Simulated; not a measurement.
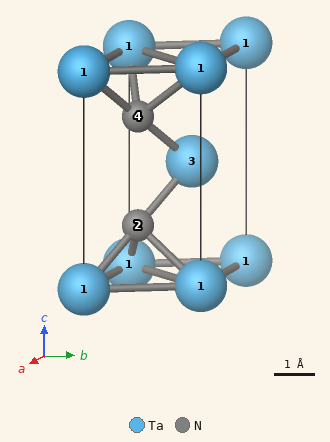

The structure (ball-and-stick view of the cell of the calculation, seen slightly off an axis; atoms are numbered from 1 in the order of the input). Near neighbours in the crystal (not all of them lie inside the picture): Ta has 6 N at 2.22 Å and 6 Ta at 2.97 Å; N has 6 Ta at 2.22 Å.

Single-point calculation of TaN (charge −6)

System: TaN (P6₃/mmc, 4 atoms in the cell, total charge −6).
Method: DFT, PBE, plane waves, PAW, no spin polarisation.

The structure was built on a prototype by a generator; it need not be a known phase. Some settings of this run were made unusual or wrong on purpose. Figures and captions count atoms from 1; the log counts them from 0 in places.

**Input file**
```yaml
crystal:
  lattice:
    - [2.9674202135, 0.0, 0.0]
    - [-1.4837101067, 2.5698612886, 0.0]
    - [0.0, 0.0, 5.6318576259]
  atoms:
    - { symbol: Ta, position: [0.0, 0.0, 0.0] }
    - { symbol: "N", position: [0.6666666667, 0.3333333333, 0.25] }
    - { symbol: Ta, position: [0.3333333333, 0.6666666667, 0.5] }
    - { symbol: "N", position: [0.6666666667, 0.3333333333, 0.75] }
basis:
  ecutwfc: 420
kpoints:
  mp_grid: { grid: [12, 12, 9] }
hamiltonian:
  xc: pbe
scf:
  occupations: { method: gaussian, width: 0.1 }
  max_iter: 60
output:
  forces: true
  eigenvalues: true
  stress: true
total_charge: -6
```

Run on 1 thread of Arm Neoverse V2, 24 GiB of memory available, shared host.

Run as:
```bash
dft run input.yaml --threads 1 --pin off --max-ram 2560MiB --backend cpu --events-out ev --progress --plain --runs-dir out
```

**Log**
```
Engine: dft, aarch64-unknown-linux-gnu
Pseudopotentials: kind: paw
Pseudopotential: Ta, paw, valence charge 13, recommended cutoff 420 eV (normal), Ta.paw
Pseudopotential: N, paw, valence charge 5, recommended cutoff 420 eV (normal), N.paw
Functional definition: PBE
  parameter kappa = 0.804
  parameter beta = 0.06672455060314922
  exchange = pbe_x(kappa = kappa, mu = beta*pi^2/3)
  correlation = pbe_c(beta = beta)
Crystal: 4 atoms, lattice volume = 42.948 Å³
Basis set: ecut = 420 eV, 835 PW (Γ), exchange–correlation on 40×40×80 points (8 copies of the dense FFT grid, shifted against one another)
Bands: 26, of which v1, the nominal top of the filled ones, is band 21 counted from 1 (20 counted from 0)
Symmetry: 24 space group operations
Space group: P63/mmc (ITA 194), of the structure as read, at distance tolerance 3.5e-5 Å
k-points: 95 of 1296
Non-local potential: Ta, projectors of the file, l = 0: 3, l = 1: 2, l = 2: 2, l = 3: 1
Non-local potential: N, projectors of the file, l = 0: 2, l = 1: 2, l = 2: 1
PAW form: soft (Blöchl's): semilocal exchange-correlation on the pseudo side does not see the compensation charge
PAW one-centre angular grid: Ta, 590 points (default); XC on 64 Gauss nodes
PAW one-centre angular grid: N, 110 points (default); XC on 64 Gauss nodes
Initial density: superposition of atomic densities (neutral atoms scaled as one to the charged cell's electrons: chi_scale 0, normalization atom), corrected by the library's trained network
Initial wavefunctions: pseudopotential atomic-orbital guess
Functional: x = pbe(κ = 0.804, μ = 0.2195149727645171), c = pbe(β = 0.06672455060314922)
SCF iter   1: F=—  HF=-20506.918196 eV  |F-HF|=—  |Δ(HF+E_count)|=         —  Δρ=2.16e-1  dr2=1.84e1  ethr=1.77e-3  ⟨swp⟩=5.2  Hψ=24672  notcnv=0  defer=7
automatic band count: the SCF goes on with 31 bands, as 26 were too few: the levels above may hold too much charge
preconditioner: auto → Kerker (q_TF=auto, 2.718 Å⁻¹)  [metal: Δε(μ)=0.016 eV  Ē_g=13.470 eV  σ=0.100 eV  W_gap=0.09  n_scr=22 (ndim 8)  ℏωp=28.9 eV  f_vac=0.000  D(μ)=2.79/eV (n_scr^D=36)]
SCF iter   2: F=—  HF=-20501.264616 eV  |F-HF|=—  |Δ(HF+E_count)|=    5.65e0  Δρ=1.16e-1  dr2=5.45e0  ethr=1.77e-3  ⟨swp⟩=3.0  Hψ=6964  notcnv=0  defer=281
SCF iter   3: F=—  HF=-20498.947195 eV  |F-HF|=—  |Δ(HF+E_count)|=    2.32e0  Δρ=7.75e-3  dr2=2.03e-2  ethr=1.77e-3  ⟨swp⟩=3.3  Hψ=6045  notcnv=0  defer=281
SCF iter   4: F=—  HF=-20498.940774 eV  |F-HF|=—  |Δ(HF+E_count)|=   6.42e-3  Δρ=1.71e-3  dr2=1.11e-3  ethr=4.83e-5  ⟨swp⟩=2.7  Hψ=4968  notcnv=0  defer=275
SCF iter   5: F=—  HF=-20498.940491 eV  |F-HF|=—  |Δ(HF+E_count)|=   2.83e-4  Δρ=2.78e-4  dr2=3.68e-5  ethr=2.65e-6  ⟨swp⟩=2.6  Hψ=3924  notcnv=0  defer=275
SCF iter   6: F=—  HF=-20498.940514 eV  |F-HF|=—  |Δ(HF+E_count)|=   2.24e-5  Δρ=4.61e-5  dr2=4.20e-7  ethr=8.75e-8  ⟨swp⟩=2.2  Hψ=3648  notcnv=0  defer=275
SCF iter   7: F=-20498.940514 eV  HF=-20498.940514 eV  |F-HF|=3.53e-10  |Δ(HF+E_count)|=   1.92e-8  Δρ=5.74e-6  dr2=7.43e-9  ethr=2.38e-10  ⟨swp⟩=10.5  Hψ=14265  notcnv=0
SCF 1 converged in 7 iterations: F = -20498.940514 eV  dr2 = 7.43e-9
  greatest PAW one-centre occupation: 0.999 electrons in one spin orbital (limit 2), on the Ta atom at site 2 (counted from 0), in its partial waves of l = 0
```

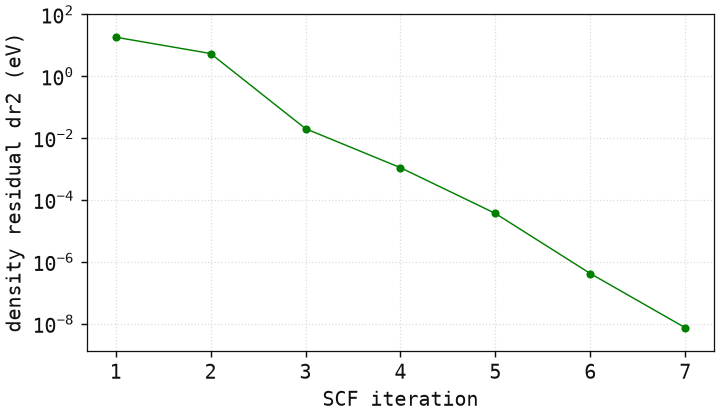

Convergence of the self-consistent field: density residual dr2 against the SCF iteration. The residual falls at every step.

```
SCF converged after 7 iterations
Free energy (F): -20498.940514 eV
Harris-Foulkes:  -20498.940514 eV  (|F-HF|=3.53e-10)
Internal energy: -20498.922820 eV  (E = F + TS)
E sigma→0 (E₀):  -20498.931667 eV
Entropy (-TS):   -0.017693 eV (-4.423 meV/atom)
Fermi energy:    23.926736 eV
--- Per-component energies (eV) ---
  E_band       = 51.339747
  E_kinetic    = 1188.329881
  E_local      = -1201.309262  (includes V_loc(G=0)·N_el)
  E_nonlocal   = 153.065150
  E_hartree    = 434.016438
  E_xc         = -639.742108
  E_vxc        = -668.562769  (∫ρ·V_xc dr)
  E_paw        = -17069.452820  (= ΣΔE_a)
  E_vpaw       = -288.216529  (= ΣTr[D̂ρ^β])
  E_aug_tail   = 0.000555  (compensation charges beyond the density's cutoff)
  E_ewald      = -3363.830654
  E_smearing   = -0.017693  (= −TS)
  E_closure    = 0.000000  (closes the sum)
  E_deformation_potential = -168.283952  (in the stress; not in F)
  Σ components = -20498.940514   (vs F -20498.940514, Δ=0.00e0)
--- Forces (eV/Å), atoms counted from 1 ---
  atom   1  Ta    -0.00000000     0.00000000     0.00000000
  atom   2  N      0.00000000     0.00000000     0.00000000
  atom   3  Ta     0.00000000     0.00000000     0.00000000
  atom   4  N      0.00000000     0.00000000     0.00000000
  max |Σ_I F_I| component: 9.25e-18 eV/Å
--- Stress (GPa, compression-positive) ---
      -61.665006      -0.000000       0.000000
       -0.000000     -61.665006       0.000000
        0.000000       0.000000     -54.446162
  P = ⅓ Tr σ = -59.2587 GPa (-592.587 kbar)
--- Band table (eV; the first three rows and the last of 95) ---
  k-point 0: bands = ["-46.0221", "-45.9884", "-13.7063", "-12.9161", "-12.5422", "-12.5422", "-12.5071", "-12.5071", "1.6002", "4.6277", "10.0370", "14.9493", "14.9493", "16.0625", "16.0625", "16.9678", "17.2439", "19.9298", "19.9298", "21.1305", "21.3206", "21.6730", "21.6730", "24.6176", "24.6176", "26.6940", "26.8527", "26.8527", "28.8119", "33.2829", "34.5781"]
  k-point 1: bands = ["-46.0211", "-45.9894", "-13.6843", "-12.9420", "-12.5412", "-12.5412", "-12.5082", "-12.5082", "1.6728", "4.4952", "10.2071", "14.9637", "14.9637", "15.9934", "15.9934", "16.0871", "18.0641", "20.0749", "20.0749", "21.2376", "21.3017", "21.7631", "21.7631", "24.4861", "24.4861", "26.0154", "26.5984", "26.5984", "29.6447", "33.0854", "34.9294"]
  k-point 2: bands = ["-46.0182", "-45.9923", "-13.6204", "-13.0158", "-12.5381", "-12.5381", "-12.5112", "-12.5112", "1.8852", "4.1442", "10.6740", "15.0098", "15.0098", "15.0637", "15.8191", "15.8191", "18.9085", "20.4712", "20.4712", "21.2289", "21.5438", "22.0106", "22.0106", "24.1385", "24.1385", "24.9529", "25.9602", "25.9602", "31.1588", "32.7763", "35.4801"]
  k-point 94: bands = ["-45.9145", "-45.9145", "-13.3912", "-13.3501", "-13.3403", "-13.3403", "-12.9366", "-12.9366", "4.0965", "4.2151", "11.4861", "11.4861", "13.6850", "13.9832", "14.3769", "14.3769", "19.8967", "19.8967", "23.1901", "23.1901", "24.2767", "24.2767", "24.9933", "25.4639", "26.7444", "26.9514", "30.6305", "30.6305", "32.7223", "32.7223", "34.7721"]
```

**What the run reported**

| quantity | value |
| --- | --- |
| outcome | converged |
| space group (tolerance 0.01 Å) | P6₃/mmc (194) |
| electrons treated | 42 |
| free energy | −20498.9405 eV |
| Fermi energy | 23.927 eV |
| gap on the k-point mesh | none (metallic) |
| pressure | −59.26 GPa |
| largest force (length of the vector) | under 0.001 eV/Å |
| wall time | 6.1 s |
| peak memory | 0.36 GiB |

**What went wrong**

The input was spoiled on purpose: a charge that the system can't hold (`total_charge`). The cell cannot bind or give up so many electrons; the background charge dominates. The program still converged, but the numbers can't be taken as results for the intended system.
